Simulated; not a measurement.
Sc$_{3}$PIr$_{4}$

Input

```
crystal:
  lattice:
    - [3.2212044067, 0.0, 0.0]
    - [0.0, 3.6586551991, 0.0]
    - [0.0, 0.0, 12.0647315968]
  atoms:
    - { symbol: Sc, position: [0.5, 0.0, 0.7405882897] }
    - { symbol: Sc, position: [0.5, 0.0, 0.0] }
    - { symbol: Sc, position: [0.5, 0.0, 0.2594117103] }
    - { symbol: P, position: [0.0, 0.0, 0.5] }
    - { symbol: Ir, position: [0.0, 0.5, 0.6189405353] }
    - { symbol: Ir, position: [0.0, 0.5, 0.8704296356] }
    - { symbol: Ir, position: [0.0, 0.5, 0.1295703644] }
    - { symbol: Ir, position: [0.0, 0.5, 0.3810594647] }
basis:
  ecutwfc: 420
kpoints:
  mp_grid: { grid: [10, 8, 4] }
hamiltonian:
  xc: pbe
scf:
  occupations: { method: gaussian, width: 0.1 }
output:
  forces: true
  stress: true
  eigenvalues: true
  write_density: true
  write_potential: true
  elf: true
  volumetric_format: npy
relax:
  adjacent_minimum: "off"
  f_tol: 0.01
  max_steps: 30
  cell: { stress_tol: 0.1, fix: [volume] }
```

Launched as:

```sh
dft run input.yaml --threads 1 --pin off --max-ram 2560MiB --backend cpu --events-out ev --progress --plain --runs-dir out
```

Below, planes, directions and counts refer to the conventional cell (a = 3.24 Å, b = 3.64 Å, c = 12.05 Å, α = 90.00°, β = 90.00°, γ = 90.00°).

The fields are those of the relaxed geometry.

Space group Pmmm; a cell that goes back to a database of computed crystals (as listed there, or changed since), not necessarily the ambient phase; a generated structure, not necessarily the stable one; changed on purpose from its base cell (volume × 1.06, shape and atoms relaxed); computed pressure about −8 GPa in this cell; computed without spin polarisation.

Theory: DFT PBE, scalar-relativistic, plane waves, PAW.

Question: Predict the valence pseudo-density and electron localisation function between the atoms.

Answer: P–Ir (2.31 Å): ρ is about 0.76 e/Å³ halfway; the ELF peaks at about 0.80 in the valence shell of P, 0.8 Å from its nucleus, and is about 0.45 at the midpoint.

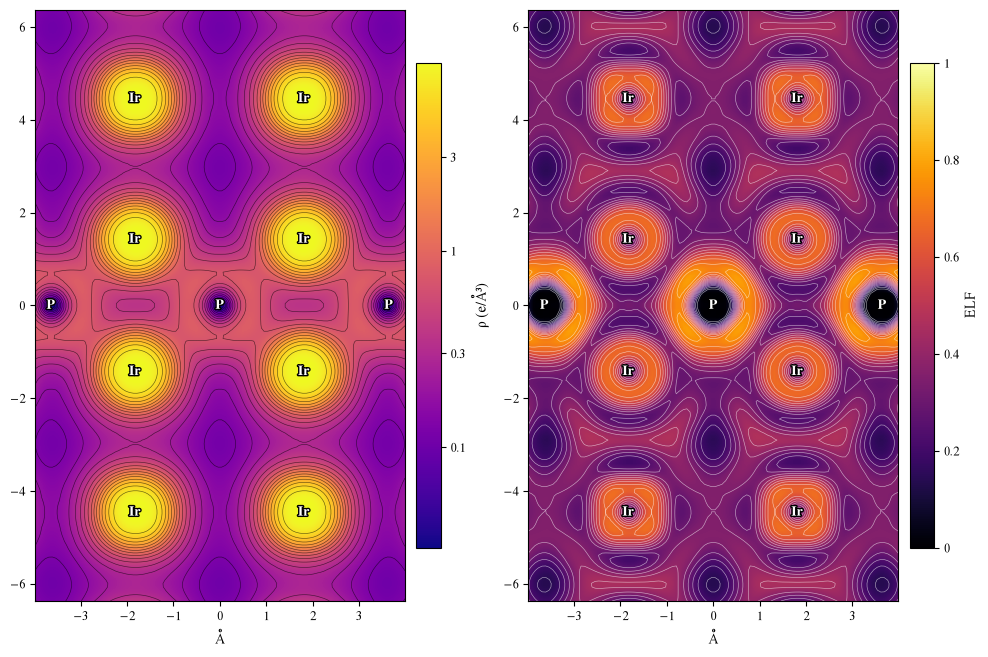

Computed valence pseudo-density and electron localisation function on the (100) plane of the conventional cell, in this order. 

The density is the valence pseudo-density of a PAW calculation; it isn't the true density close to the nuclei.

The PBE fixed-volume relaxation behind this (8 atoms in its input) took 7.4 min of wall time on one thread of Intel Xeon at 2.5 GHz (Skylake/Cascade Lake), with a peak memory of 0.85 GiB. The host was shared with other jobs. The program was a development build.
